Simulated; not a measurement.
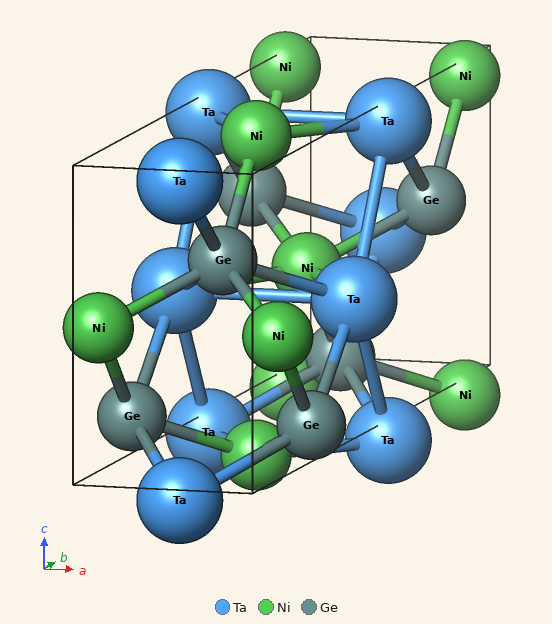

View slightly off an axis, drawn as a ball-and-stick model. The parallelepiped is the drawn cell (a repeat of the simulation cell). Cell: a = 2.85 Å, b = 12.64 Å, c = 4.92 Å, α = 90.00°, β = 90.00°, γ = 89.99°.

Starting structure: a random cell made by a generator, so it need not be a real form of the compound. Earlier steps of the study may have refined or changed the cell and positions. It was run through an electronic-structure code as a DFT input.

Summary of the structure:

The structure is one of TaNiGe. Within 0.01 Å the space group is Cmc2_1 (No. 36), base-centred orthorhombic. Counting shared atoms by their share gives 4 Ta, 4 Ni, 4 Ge, or 12 atoms.

The calculation used DFT PBE, scalar-relativistic, plane waves, PAW, with a basis cut at 420 eV, k-points about 0.17 Å⁻¹ apart, Gaussian smearing of 0.1 eV, no spin polarisation (a spin-restricted run, not always the ground state).

Metal or not?

A metal: bands cross the Fermi level.

Predict the Bader charges.

Ta +0.80 e; Ni -0.55 e; Ge -0.25 e.

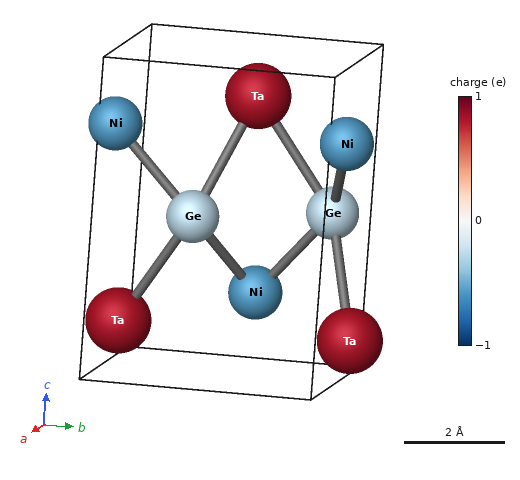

The atoms coloured by those charges. The run's cell of 6 atoms is drawn, so axes and origin can differ from the first picture.

Is the structure in equilibrium?

Yes. All forces vanish to within 0.01 eV/Å. The pressure is 0.0 GPa, close to zero.

Cost: the PBE single point behind this (6 atoms in its input) took 99 s on 4 threads of Intel Xeon Platinum 8259CL (Skylake/Cascade Lake), with a peak memory of 1.6 GiB. Command: `dft run input.yaml --threads 4 --pin off --max-ram 8192MiB --backend cpu --events-out ev --progress --plain --runs-dir out`. The host was shared with other jobs. The program was a development build.
